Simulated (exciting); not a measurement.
**A series of single points on Al$_{2}$Cl**

System: Al$_{2}$Cl (Fm-3m, 3 atoms in the cell).
Method: Kohn-Sham DFT of a periodic cell, PBE, all-electron LAPW+lo, shipped species files, no spin polarisation (exciting sodium).

The 7 runs differ only in the geometry, by an even scaling of the cell at fixed fractional positions. The structure was made by swapping elements on the sites of another compound; it need not be a known phase.

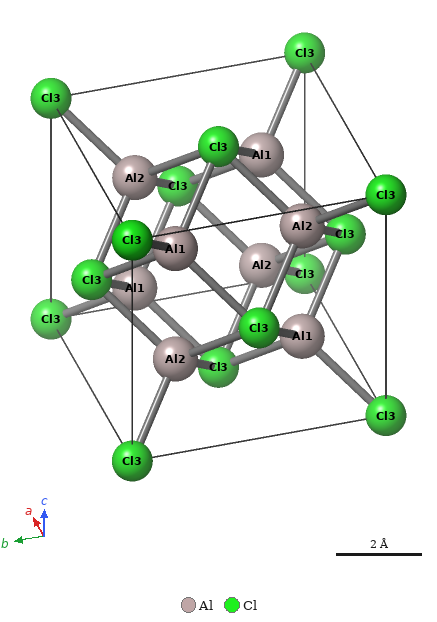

Figure 1. The structure of run 4 (ball-and-stick view of the cell 4 times as large as that of the calculation, set on its symmetry axes, seen at an oblique angle; atoms are numbered from 1 in the order of the input). An atom can appear more than once, as a periodic image.

**Input of run 4**
```
<input>
  <title>Al2Cl</title>
  <structure speciespath="./" tshift="false">
    <crystal scale="1">
      <basevect>0.000000000000 5.969031819435 5.969031819435</basevect>
      <basevect>5.969031819435 0.000000000000 5.969031819435</basevect>
      <basevect>5.969031819435 5.969031819435 0.000000000000</basevect>
    </crystal>
    <species speciesfile="Al.xml" rmt="2">
      <atom coord="0.250000000000 0.250000000000 0.250000000000"/>
      <atom coord="0.750000000000 0.750000000000 0.750000000000"/>
    </species>
    <species speciesfile="Cl.xml" rmt="1.9">
      <atom coord="0.000000000000 0.000000000000 0.000000000000"/>
    </species>
  </structure>
  <groundstate do="fromscratch" ngridk="7 7 7" rgkmax="7.5" gmaxvr="14" lmaxapw="10" lmaxmat="10" lmaxvr="8" xctype="GGA_PBE" stype="Fermi Dirac" swidth="0.00183747" nempty="12" ValenceRelativity="iora*" epsengy="1e-05" epspot="1e-05" maxscl="60" tforce="true" outputlevel="normal"/>
  <properties>
    <chargedensityplot>
      <plot3d>
        <box grid="23 23 23">
          <origin coord="0 0 0"/>
          <point coord="1 0 0"/>
          <point coord="0 1 0"/>
          <point coord="0 0 1"/>
        </box>
      </plot3d>
    </chargedensityplot>
    <elfplot>
      <plot3d>
        <box grid="23 23 23">
          <origin coord="0 0 0"/>
          <point coord="1 0 0"/>
          <point coord="0 1 0"/>
          <point coord="0 0 1"/>
        </box>
      </plot3d>
    </elfplot>
    <exccplot>
      <plot3d>
        <box grid="23 23 23">
          <origin coord="0 0 0"/>
          <point coord="1 0 0"/>
          <point coord="0 1 0"/>
          <point coord="0 0 1"/>
        </box>
      </plot3d>
    </exccplot>
  </properties>
</input>
```

Command:
```bash
OMP_NUM_THREADS=1 exciting_smp
```

Run 5 has the same physical settings and fractional positions; its lattice vectors (Å) are:
```
   0.000000    3.179595    3.179595
   3.179595    0.000000    3.179595
   3.179595    3.179595    0.000000
```

**Results, with one run withheld**

| run | volume per atom (Å³) | free energy per atom, from the lowest run given (meV) |
| --- | --- | --- |
| 1 | 19.749 | 161.45 |
| 2 | 20.169 | 128.89 |
| 3 | 20.590 | 98.52 |
| 4 | 21.010 | 70.22 |
| 5 | 21.430 | ? |
| 6 | 21.850 | 20.93 |
| 7 | 22.270 | 0.00 |

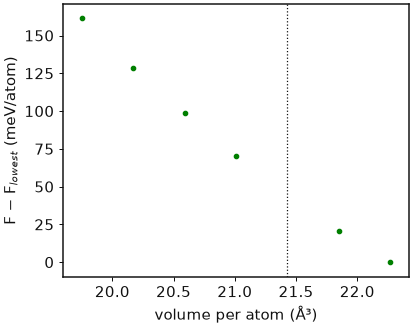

Figure 2. Free energy per atom of the runs given; the dotted line marks run 5.

What should run 5 give?

A cubic polynomial in V^(−2/3) (the Birch–Murnaghan form), fitted to the 6 runs given, misses them by at most 0.07 meV per atom. With x = V^(−2/3) − 0.13176 Å⁻², it reads F = 76.841 + 15652 x + 2.2454e+05 x² − 9.2104e+06 x³ (meV per atom). At run 5 it gives 44.38 meV per atom, and the run itself gives 44.35. The fit has no minimum inside this range.

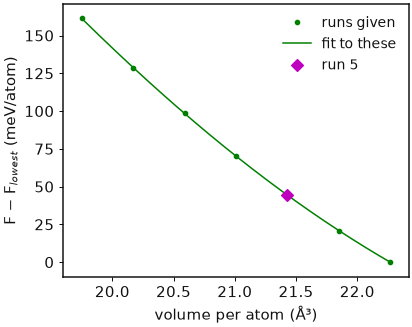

Figure 3. The fit and the withheld run.

**Some lines of the output (run 5)**
```
[...]
 Absolute change in total energy   (target) :  0.465644E-04  ( 0.100000E-04)
 Total energy                               :      -947.07332211
 Fermi energy                               :         0.19153272
 DOS at Fermi energy (states/Ha/cell)       :        26.88248275
 Absolute change in total energy   (target) :  0.255941E-04  ( 0.100000E-04)
 Total energy                               :      -947.07331471
 Fermi energy                               :         0.19153271
 DOS at Fermi energy (states/Ha/cell)       :        26.88244709
 Absolute change in total energy   (target) :  0.740018E-05  ( 0.100000E-04)
 Total energy                               :      -947.07331559
 DOS at Fermi energy (states/Ha/cell)       :        26.88244400
 Absolute change in total energy   (target) :  0.887251E-06  ( 0.100000E-04)
 Total energy                               :      -947.07331541
 DOS at Fermi energy (states/Ha/cell)       :        26.88244434
```

Notes: The cell holds an odd number of electrons but the run has no spin polarisation, so a band is left half filled.

Wall time of the runs with 3 atoms in the input: PBE equation of state (6 runs), 88 s to 1.9 min each; PBE single point, 2.4 min. They ran on one thread of Arm Neoverse V2. This isn't a like-for-like benchmark. The hosts were shared with other jobs, which can slow a run.
